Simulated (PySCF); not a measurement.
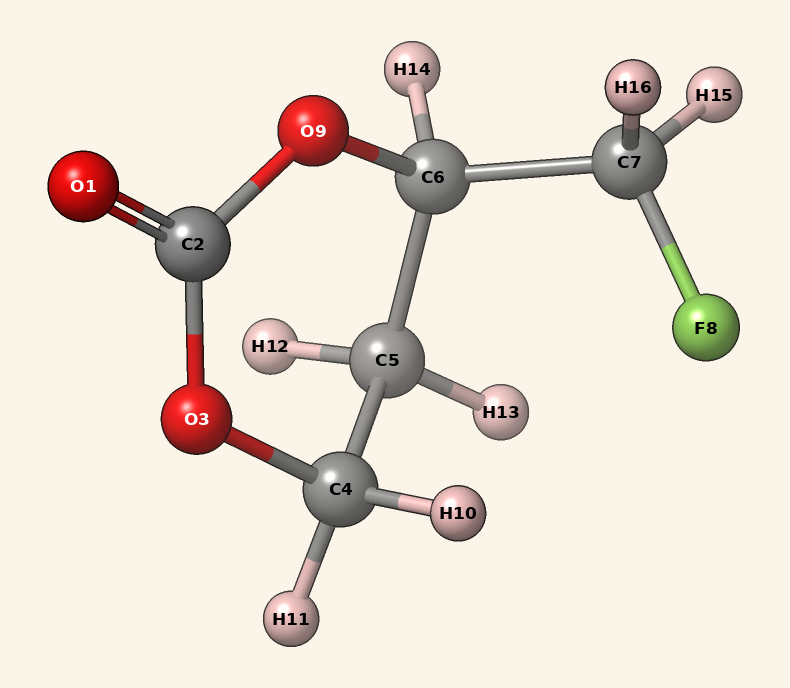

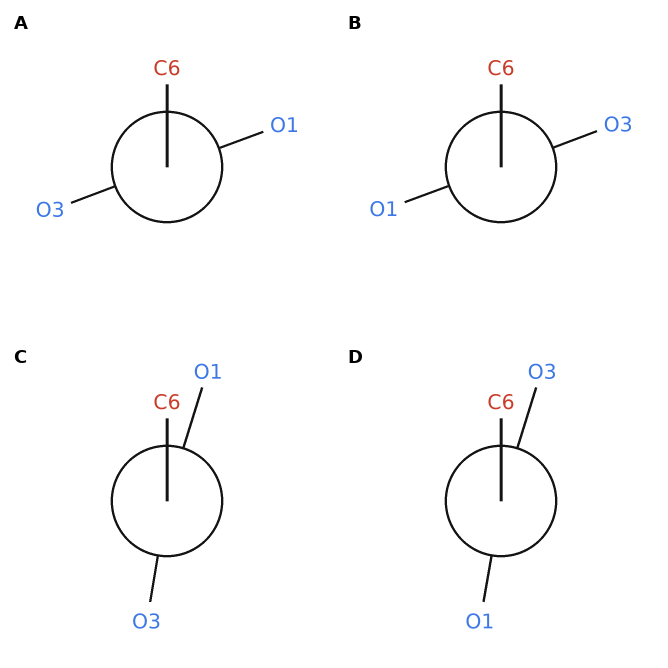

Depth is shown by fading: the farther an atom, the more it takes the colour of the background. Bonds that would overlap in a projection are set slightly apart. Geometry: an image of a reaction path computed with GFN2-xTB, not a minimum.

Question: Which Newman projection shows the view along O9–C2, with O9 in front?

Answer: D. The torsion angle C6–O9–C2–O3 is 10°, synperiplanar (eclipsed).

The PBE0/pcSseg-1 NMR shielding run behind this (16 atoms in its input) needed 27 s of wall time on one thread of Arm Neoverse V1, with a peak memory of 0.85 GiB. The host was shared, so the time is rough.
